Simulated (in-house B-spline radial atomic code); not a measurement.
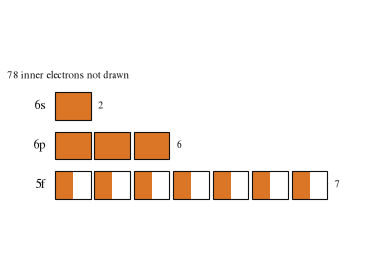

**Figure 1.** The outer shells as the input fills them: a box for each of the 2l + 1 orbitals, shaded by the share of the shell that is filled, with the electron count at the right.

RPA and GW calculation, with input and output: Rg¹⁸⁺

- system: Rg¹⁸⁺, configuration [Rn] 5f7.
- method: RPA, second-order and SOSEX correlation energies and G0W0 (contour deformation) on a scalar-relativistic (spin-free one-electron X2C) mean field, all electrons, B-spline basis (in-house B-spline radial atomic code)

### Outcome

- outcome: refused by the program
- hardware: 1 CPU thread, shared host

### What went wrong

The program refused the input; the driver noted: an empty level lies below or at an occupied one.

### Input file
```
Z = 111
electrons = 93.0
configuration = [Rn] 5f7
hamiltonian = x2c
method = hf
lmax = 5
rms_radius = 6.0522139476378785
spin_polarised = True
box_radius = 4.4
intervals = 62
```

The run was one of a batch that the task file lists, launched with:
```bash
python <driver script> task.json out
```

The program writes its results to a structured record and prints no log; tables and figures of this report are taken from that record.

Time and hardware: the calculation behind this lasted 0.5 s of wall time on one thread (processor not recorded).
